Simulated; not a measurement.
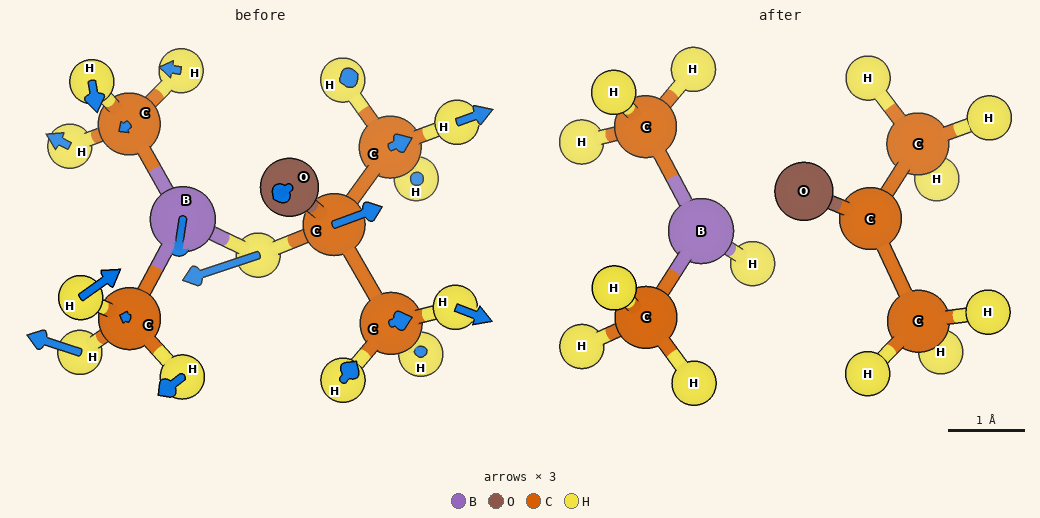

The structure of C5H13BO (coarse preliminary run) before (left) and after (right) a saddle-point search, at one scale. The blue arrows give the displacements, 3 times their true length.

The picture is a ball-and-stick view, seen at a tilt.

The reaction that was planned forms B1–H6 and breaks B1–O2, C3–H6 (atoms numbered from 1 in input order).

Method: RKS PBE0-D4/def2-SVP.

Summarise the run.

Answer. The search converged after 20 steps with a largest force component of 0.0048 eV/Å and a curvature of −1.21 eV/Å² along the mode that it followed. The atom that moves furthest after the best rigid fit is an H atom (0.43 Å). Largest moves by element: H 0.43 Å, B 0.38 Å, C 0.28 Å, O 0.16 Å. Some distances before and after: C–H 1.394 → 2.110 Å, B–H 1.516 → 1.245 Å, B–C 2.002 → 2.266 Å, B–O 1.742 → 1.852 Å. Bond angles that change, for instance: C–B–C 126.5° → 120.8°, O–C–C 115.1° → 120.7°, B–C–H 107.7° → 111.7°. The run took about 90 s of wall time on a shared GPU.

Hardware used: one NVIDIA H100 GPU, with 2 threads (processor not recorded). The GPU was shared, and the program was a development build.
